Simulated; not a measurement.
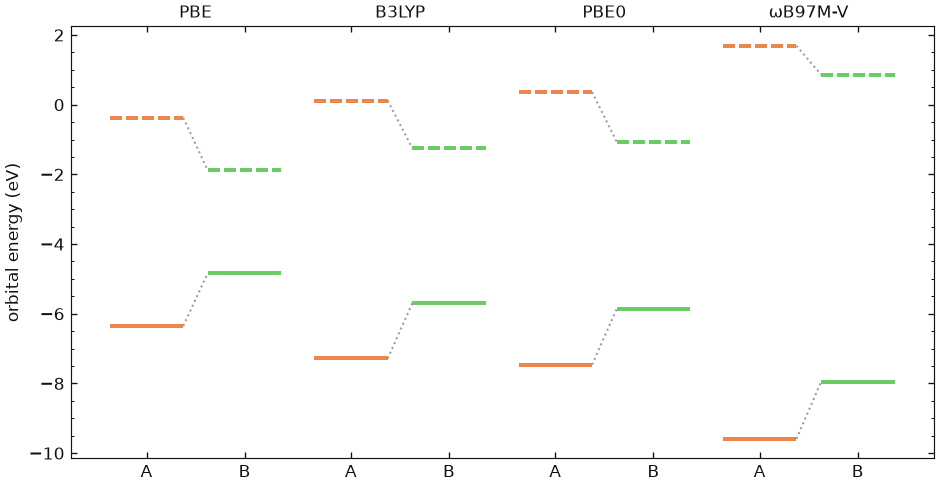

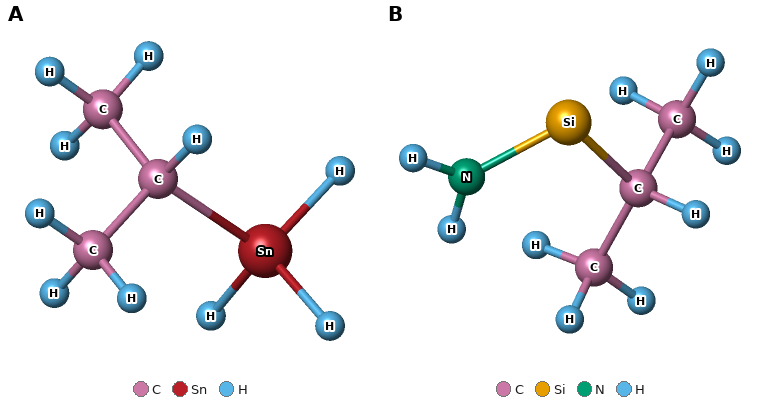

One change: A, C₃H₁₀Sn (SMILES C[CH](C)[SnH3]), becomes B, C₃H₉NSi (SMILES CC(C)[Si]N). SnH₃ on C is replaced by SiNH₂ (bound through Si). HOMO (solid) and LUMO (dashed) computed in def2-TZVPP at PBE0-D4/def2-TZVP geometries, both minima by their frequencies, gas phase. Empty levels above zero depend strongly on the basis.

What does the change do to HOMO and LUMO?

Answer. PBE: the HOMO rises by 1.52 eV, the LUMO falls by 1.51 eV, and the separation goes from 5.97 to 2.94 eV. B3LYP: the HOMO rises by 1.58 eV, the LUMO falls by 1.36 eV, and the separation goes from 7.40 to 4.46 eV. PBE0: the HOMO rises by 1.59 eV, the LUMO falls by 1.42 eV, and the separation goes from 7.82 to 4.81 eV. ωB97M-V: the HOMO rises by 1.63 eV, the LUMO falls by 0.83 eV, and the separation goes from 11.28 to 8.83 eV.

Do the functionals agree on the effect?

Answer. They agree on the direction for both levels; the HOMO shift lies between 1.52 and 1.63 eV and the LUMO shift between −1.51 and −0.83 eV, while the separations themselves differ by up to 5.9 eV between functionals.

Known limits of this run: core potentials past krypton; spin-orbit coupling is left out, and with Sn it can shift these values; one conformer of each flexible molecule.
